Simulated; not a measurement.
**Geometry relaxation of BN3H7F (part 2 of 2)**

The same run, continued: BN3H7F; RHF/6-31G*. The input holds or restrains some coordinates. It belongs to a series of runs on one base structure; here: pulled along the bonds that form and break, towards end B.

Geometry of the input (Å):
```
B  0.0000  0.0000  0.0000
F  0.0000  0.0000  1.6700
N  1.3423  0.0000  -0.7750
H  1.8089  -0.9179  -1.0268
H  1.7937  0.9179  -1.0532
N  -1.3423  0.0000  -0.7750
H  -2.0112  -0.8164  -0.6764
H  -1.5914  0.8164  -1.4036
N  -0.2314  1.7403  0.5833
H  -1.1621  2.2275  0.4417
H  0.5667  2.2503  1.0593
H  -0.1415  1.0645  1.5337
```

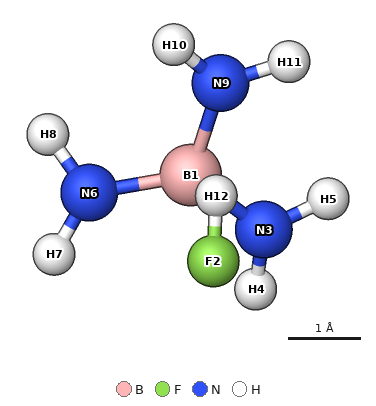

The geometry at step 7 of the log (ball-and-stick view, seen at a tilt; atoms are numbered from 1 in the order of the input).

### Trajectory as extended XYZ, continued
```
12
Properties=species:S:1:pos:R:3:forces:R:3 step=3 energy=-7933.52867
B    -0.0193    0.2805   -0.2575    0.0294   3.9616  -1.1875
F     0.0073   -0.0767    1.9531    0.0133  -0.7807   0.8536
N     1.3341    0.0011   -0.7582   -0.6979   0.1870   0.7188
H     1.7875   -0.8816   -1.0193   -0.9209   1.4212   0.1982
H     1.7891    0.8730   -1.0409   -0.0244  -1.4077   0.4909
N    -1.3498   -0.0194   -0.7778    0.0400  -0.4961   0.0062
H    -1.9930   -0.7955   -0.6836    0.8134   0.7704  -0.4081
H    -1.5969    0.7693   -1.3816   -0.4529  -1.3199   0.6997
N    -0.1751    1.8220    0.2977    1.2755  -0.3985   1.5260
H    -1.1278    2.2265    0.4305    1.8085  -0.9509  -0.2268
H     0.5250    2.2564    0.9925   -1.6904  -0.8060  -2.3992
H    -0.1493    0.8270    1.8231   -0.1936  -0.1803  -0.2718
12
Properties=species:S:1:pos:R:3:forces:R:3 step=4 energy=-7934.44845
B    -0.0195    0.4317   -0.3537   -0.1498   1.2047  -0.3502
F     0.0025   -0.1301    2.0685    0.2903  -2.0614   0.6888
N     1.3173    0.0261   -0.7385   -0.8760   0.4975   0.6408
H     1.7404   -0.8431   -1.0124   -0.7480   0.4547   0.0015
H     1.8042    0.8461   -1.0248    0.7261  -0.2668   0.1494
N    -1.3455   -0.0128   -0.7870    0.9172   0.3213   0.2347
H    -1.9590   -0.7906   -0.6923    0.5311   0.0138  -0.2012
H    -1.6352    0.7422   -1.3707   -1.0578  -0.3595  -0.0956
N    -0.1259    1.8738    0.1675   -0.3304  -0.8816   0.7157
H    -1.0638    2.1837    0.4194    0.6844  -0.4820  -0.5672
H     0.4757    2.2144    0.9043    0.4165  -0.0604  -0.9299
H    -0.1596    0.7413    1.9978   -0.4036   1.6196  -0.2867
12
Properties=species:S:1:pos:R:3:forces:R:3 step=5 energy=-7935.02685
B    -0.0325    0.5019   -0.3834   -0.3398   1.1338   0.0252
F    -0.0134   -0.2290    2.0545   -0.3412   0.9428   0.4911
N     1.2682    0.0614   -0.6947    0.9758   0.8986  -0.0251
H     1.6060   -0.8157   -1.0175   -0.3825   0.0202  -0.1443
H     1.8725    0.8453   -0.9115    0.0128  -0.9519   0.3729
N    -1.3214   -0.0153   -0.7787   -0.4045   1.0543  -0.4226
H    -1.8306   -0.8678   -0.7066    0.5547   0.0423  -0.1710
H    -1.7583    0.7159   -1.3324   -0.3782  -0.9883   0.5276
N    -0.1097    1.9089    0.1357    0.4149  -0.9198   0.3749
H    -1.0150    2.2052    0.4179   -0.2483   0.1840  -0.0481
H     0.5860    2.2906    0.7635   -0.1302  -0.1996  -0.7989
H    -0.2201    0.6811    2.0312    0.2666  -1.2164  -0.1817
12
Properties=species:S:1:pos:R:3:forces:R:3 step=6 energy=-7935.43533
B    -0.0445    0.5554   -0.3854    0.1322   1.0980  -0.3985
F    -0.0608   -0.2885    2.0242   -0.1392   0.1285   0.5177
N     1.2666    0.0691   -0.6685    0.1886   0.7110   0.1464
H     1.5218   -0.8102   -1.0627   -0.2561   0.1946  -0.0217
H     1.9746    0.7840   -0.7572   -0.2022  -0.7966   0.1831
N    -1.3261   -0.0079   -0.7527   -0.3541   0.5679  -0.1106
H    -1.6968   -0.9410   -0.7550    0.6526   0.4688  -0.1672
H    -1.9006    0.6717   -1.2309   -0.0621  -0.7182   0.4447
N    -0.1160    1.9624    0.1322    0.2582  -1.4016   0.0815
H    -1.0054    2.2839    0.4493    0.0726   0.1810  -0.0252
H     0.6522    2.3917    0.6244   -0.3761  -0.1326  -0.4930
H    -0.2332    0.6122    1.9604    0.0856  -0.3007  -0.1572
12
Properties=species:S:1:pos:R:3:forces:R:3 step=7 energy=-7935.71734
B    -0.0497    0.5892   -0.3935   -0.0231   1.3570  -0.1209
F    -0.0777   -0.3428    1.9761   -0.0744  -0.1733   0.6570
N     1.2442    0.0658   -0.6545    0.2992   0.4773  -0.0162
H     1.4652   -0.8014   -1.0888   -0.2270   0.0606   0.0010
H     2.0234    0.6969   -0.6117   -0.1910  -0.4818   0.1015
N    -1.3209   -0.0008   -0.7133   -0.2815   0.2545  -0.1299
H    -1.5517   -0.9643   -0.8588    0.4318   0.3866  -0.0747
H    -2.0116    0.6312   -1.0747    0.0538  -0.4227   0.2722
N    -0.1185    1.9772    0.1623    0.2790  -1.2690  -0.0433
H    -0.9921    2.3677    0.4452    0.1413   0.0815  -0.1065
H     0.6798    2.5110    0.4664   -0.4747  -0.2967  -0.3357
H    -0.2587    0.5528    1.9233    0.0666   0.0259  -0.2044
12
Properties=species:S:1:pos:R:3:forces:R:3 step=8 energy=-7935.91596
B    -0.0611    0.6362   -0.3767   -0.1111   1.2630  -0.3649
F    -0.0688   -0.4021    1.9493   -0.0528  -0.1749   0.6894
N     1.2112    0.0787   -0.6629    0.3699   0.4963   0.0421
H     1.3669   -0.8089   -1.0806   -0.1116  -0.0052   0.0148
H     2.0542    0.5858   -0.4783   -0.2314  -0.3253   0.0394
N    -1.2934    0.0068   -0.7365   -0.2958   0.4322  -0.0408
H    -1.4034   -0.9508   -0.9921    0.1484   0.2209  -0.0070
H    -2.1069    0.5668   -0.9112    0.2355  -0.3949   0.1760
N    -0.1299    1.9983    0.2329    0.1774  -1.4077  -0.0489
H    -0.9980    2.4717    0.3607    0.0976   0.0119  -0.1187
H     0.6657    2.5966    0.3476   -0.2765  -0.2191  -0.1872
H    -0.2048    0.5034    1.9258    0.0505   0.1028  -0.1943
12
Properties=species:S:1:pos:R:3:forces:R:3 step=9 energy=-7936.03259
B    -0.0689    0.6580   -0.3926   -0.1627   1.4663   0.0726
F     0.0204   -0.3940    1.9227   -0.0318  -0.1843   0.6770
N     1.2059    0.1299   -0.7373   -0.1438   0.0612  -0.1395
H     1.2976   -0.8186   -1.0238    0.0673  -0.0026   0.0157
H     2.0434    0.4942   -0.3464    0.0465  -0.0572   0.1102
N    -1.2842    0.0329   -0.7815    0.0746   0.1049  -0.0649
H    -1.3304   -0.8835   -1.1657   -0.0308   0.0672  -0.0020
H    -2.1626    0.4978   -0.7371    0.0096  -0.1446   0.0654
N    -0.1509    1.9809    0.3179    0.0717  -1.3591  -0.3389
H    -0.9962    2.5081    0.2319    0.1161  -0.0375  -0.0476
H     0.6458    2.5827    0.2743   -0.0831  -0.0278  -0.0478
H    -0.1883    0.4944    2.0155    0.0664   0.1135  -0.3000
12
Properties=species:S:1:pos:R:3:forces:R:3 step=10 energy=-7936.04546
B    -0.0922    0.6562   -0.3828   -0.0895   1.6251  -0.1957
F     0.0528   -0.4089    1.9232    0.0066  -0.1774   0.6276
N     1.1911    0.1353   -0.7166    0.0537  -0.0355  -0.0257
H     1.2835   -0.8163   -0.9979    0.0053   0.0257   0.0190
H     2.0065    0.4531   -0.2404   -0.0512  -0.0331   0.0252
N    -1.2937    0.0555   -0.8362   -0.0118   0.0426   0.0148
H    -1.3319   -0.8572   -1.2293   -0.0245   0.0244   0.0207
H    -2.1867    0.4792   -0.7210    0.0429  -0.1137   0.0518
N    -0.1753    1.9843    0.3211    0.1114  -1.3707  -0.2459
H    -1.0111    2.5185    0.1918    0.0841  -0.0769   0.0200
H     0.6234    2.5829    0.2571   -0.0637  -0.0687  -0.0555
H    -0.0347    0.5001    2.0090   -0.0634   0.1582  -0.2563
12
Properties=species:S:1:pos:R:3:forces:R:3 step=11 energy=-7936.06746
B    -0.0721    0.6768   -0.4052   -0.0243   1.3872   0.0539
F    -0.0837   -0.4143    1.8908   -0.0254  -0.2116   0.6292
N     1.2079    0.1452   -0.7316   -0.0331   0.0484  -0.0657
H     1.2987   -0.7962   -1.0426    0.0153   0.0040   0.0064
H     2.0238    0.4580   -0.2555    0.0083  -0.0180   0.0257
N    -1.2744    0.0829   -0.8722   -0.0308  -0.0119  -0.0266
H    -1.3012   -0.8640   -1.1772   -0.0045  -0.0004   0.0083
H    -2.1687    0.4126   -0.5874    0.0077  -0.0131   0.0245
N    -0.1406    1.9872    0.3316    0.0616  -1.3714  -0.3999
H    -0.9894    2.5048    0.2267    0.0406   0.0014  -0.0133
H     0.6400    2.5949    0.1898   -0.0152   0.0128   0.0431
H    -0.1084    0.4947    2.0109   -0.0001   0.1726  -0.2856
```

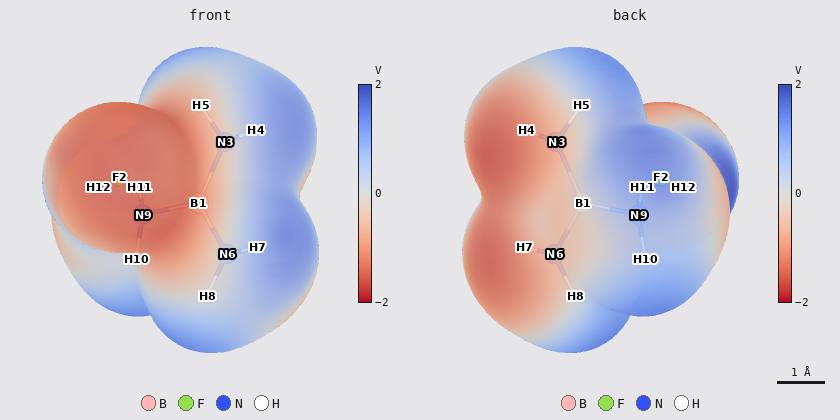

The electrostatic potential painted on the density surface at 0.001 e/bohr³, seen at a tilt and from behind; the colour scale runs from red (negative) to blue (positive).

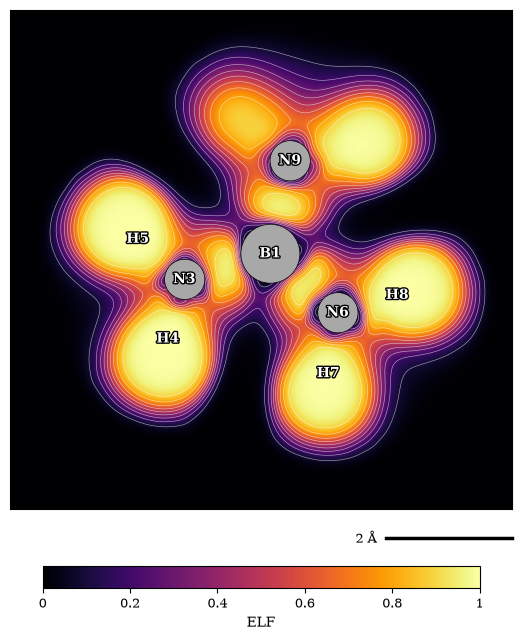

ELF on the plane of atoms N6, B1 and N9. Grey discs, where drawn, cover atomic cores. Atoms in the plane: B, N and H. B–N (1.42 Å): the ELF peaks at about 0.95 between the atoms, which marks a polar covalent bond. B–N (1.50 Å): the ELF peaks at about 0.95 between the atoms, which marks a shared but strongly polarised pair.

### Results in brief

```csv
quantity,value
outcome,converged under the restraints of the input
total energy,−7936.0675 eV
mean-field energy,−7936.0675 eV
"largest force (length of the vector) at the end, held atoms and coordinates included",1.430 eV/Å
hardware,"1 thread of Arm Neoverse V2, 24 GiB of memory available, shared host"
wall time,21 s
peak memory,0.17 GiB
```
